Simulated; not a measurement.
# The MXene Ti₃N₂O₂ as photoemission might map it

The MXene sheet Ti₃N₂O₂, relaxed in the plane (a = 3.006 Å in the plane). On the left, the states along lines of the zone; on the right, cuts at fixed wave vector, each scaled to its own maximum. Computed with PBE (a plane-wave cutoff of 420 eV and 18 × 18 × 1 k-points). Zero is the Fermi level.

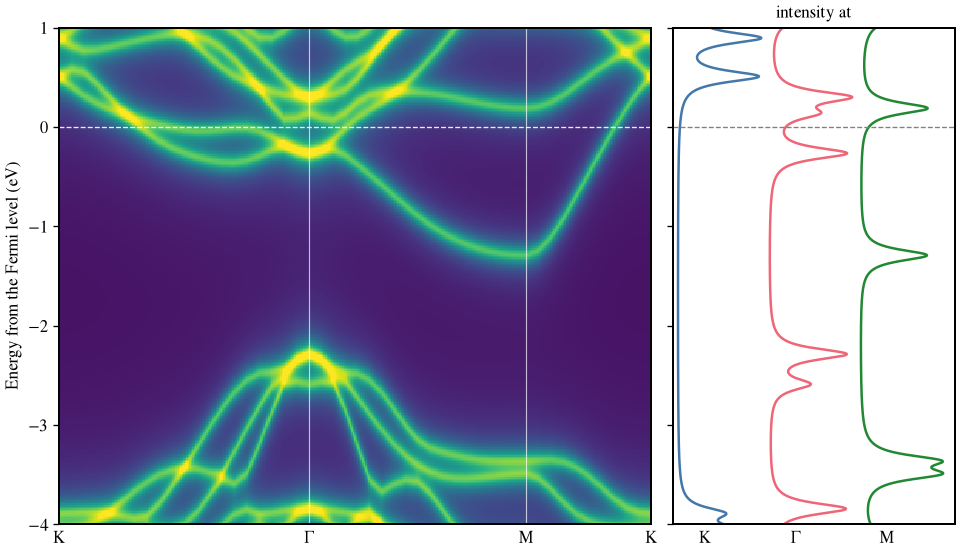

Bands cross the Fermi level on this path, so the sheet is a metal in this calculation. Read downwards, the filled peaks at M begin at −1.29, −3.37 and −3.48 eV.

For this picture levels are drawn 140 meV wide (full width at half height), and joined by number between the computed points, so a crossing can look like a narrow gap; bright means much weight. The map holds no matrix elements and no lifetime beyond the drawn width, so a measured spectrum would differ in brightness. Photoemission itself sees only the part below zero. The run ended without moments. A functional of this kind can miss a magnetic order and the gap that comes with it. Spin–orbit coupling is left out.

Cost of the run (SCF, states at listed k-points, fields at the nuclei and DOS, PBE, spin-polarised, Ti3N2O2, 7 atoms, k-mesh 18×18×1, cutoff 420 eV): 22 s of wall time on 4 threads of Arm Neoverse V1, shared host.
